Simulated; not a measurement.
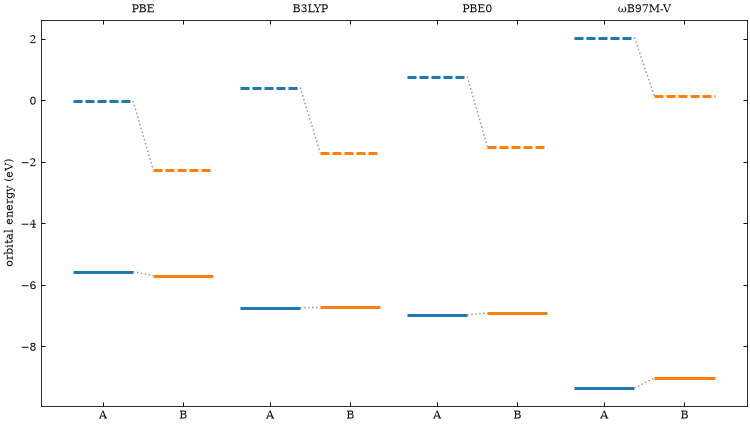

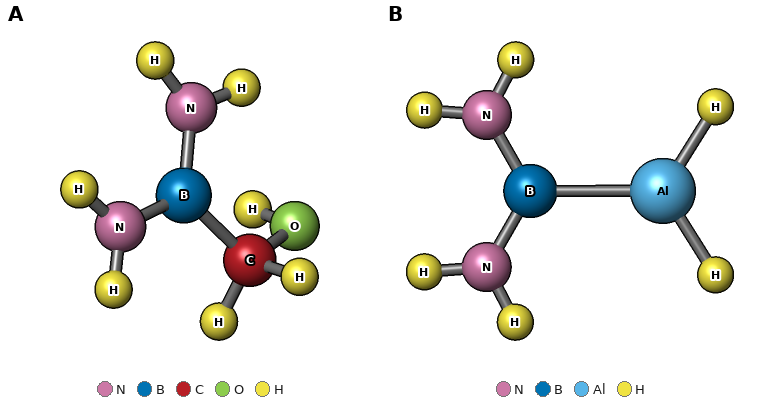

One change: A, CH₇BN₂O (SMILES NB(N)CO), becomes B, AlBN₂H₆ (SMILES N[B](N)[AlH2]). CH₃O (bound through C) on B is replaced by AlH₂. HOMO (solid) and LUMO (dashed) computed in def2-TZVPP at PBE0-D4/def2-TZVP geometries, both minima by their frequencies, gas phase. Empty levels above zero depend strongly on the basis.

Q: What does the change do to HOMO and LUMO?

A: PBE: the HOMO falls by 0.13 eV, the LUMO falls by 2.23 eV, and the separation goes from 5.54 to 3.45 eV. B3LYP: the HOMO hardly moves, the LUMO falls by 2.12 eV, and the separation goes from 7.16 to 5.03 eV. PBE0: the HOMO rises by 0.06 eV, the LUMO falls by 2.27 eV, and the separation goes from 7.74 to 5.41 eV. ωB97M-V: the HOMO rises by 0.33 eV, the LUMO falls by 1.90 eV, and the separation goes from 11.40 to 9.17 eV.

Q: Do the functionals agree on the effect?

A: Not on every direction; the HOMO shift lies between −0.13 and 0.33 eV and the LUMO shift between −2.27 and −1.90 eV, while the separations themselves differ by up to 5.9 eV between functionals.

Known limits of this run: one conformer of each flexible molecule.
